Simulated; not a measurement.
Consider MoSO (2H monolayer (Janus)).

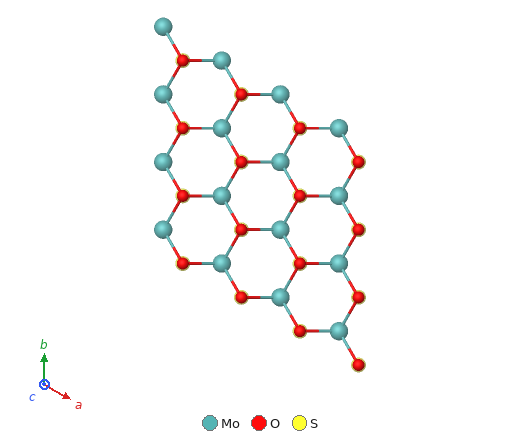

The structure (molybdenum teal, oxygen red, sulfur yellow). 4×4×1 cells are drawn.

The cell holds 3 atoms: 1 Mo, 1 O and 1 S. Its edges and angles: a = 3.000 Å, b = 3.000 Å, c = 28.800 Å, α = 90.0°, β = 90.0°, γ = 120.0°. Vacuum lies along c.

```xyz
3
Lattice="3.0000 0.0000 0.0000 -1.5000 2.5981 0.0000 0.0000 0.0000 28.8000" Properties=species:S:1:pos:R:3
Mo    0.0000    1.7321   14.6400
O     1.5000    0.8660   15.7888
S     1.5000    0.8660   13.0112
```

The structure was relaxed with PBE. The runs that relaxed it are not among those shown.

Gaps computed with an electronic-structure code without a self-energy: PBE 1.09 eV, r2SCAN 1.18 eV and HSE06 1.63 eV.

Question: What gap should G0W0 on PBE give (6×6×1 mesh, 435 empty bands, screening to 90 eV, PAW set soft_1 files)?

About 1.88 eV: on its mesh the run moves the gap from 1.09 eV by +0.79 eV. Among the scalar-relativistic levels given, HSE06 is nearest (−0.25 eV). Bands and cutoff are finite, so the gap is not at the basis limit. The miss can reach some tenths of an eV and take either sign; the mesh is an error of its own. The mesh in the plane is coarse for a sheet; gap and any exciton binding can still move on denser ones. The many-body steps are scalar-relativistic: spin-orbit coupling is not in them.

Measured cost of this study's runs, whether or not they are used above (MoSO, 3 atoms), all on 4 threads of Arm Neoverse V2, shared host:

| run | level | k-mesh | cutoff | empty bands | screening cutoff | frequencies | wall time |
| --- | --- | --- | --- | --- | --- | --- | --- |
| SCF and bands | PBE | 9×9×1 | 420 eV | – | – | – | 4 s |
| G0W0 | PBE | 6×6×1 | 420 eV | 435 | 90 eV | contour deformation | 2.7 min |
| SCF and bands | HSE06 | 6×6×1 | 420 eV | – | – | – | 32 s |
| SCF and bands | r2SCAN | 9×9×1 | 500 eV | – | – | – | 5.8 s |

[Paths, hosts, dates, memory and timing lines, banners, echoed tables and standing remarks are left out of the program output.]

[Logs are printed without paths, hosts, clocks, repeated set-up lines and the standing remarks that a program may print on its own settings, such as how far it seeks lower states.]

[Runs of the session that timed out or met a known fault of the program may be left out.]

[Cells called generated may have been cut or substituted from an entry of the Crystallography Open Database or the Materials Project.]

[Hosts, paths, dates, database ids (printed as entryN), source tags and the programs' standing remarks are cut or masked in the printed files.]
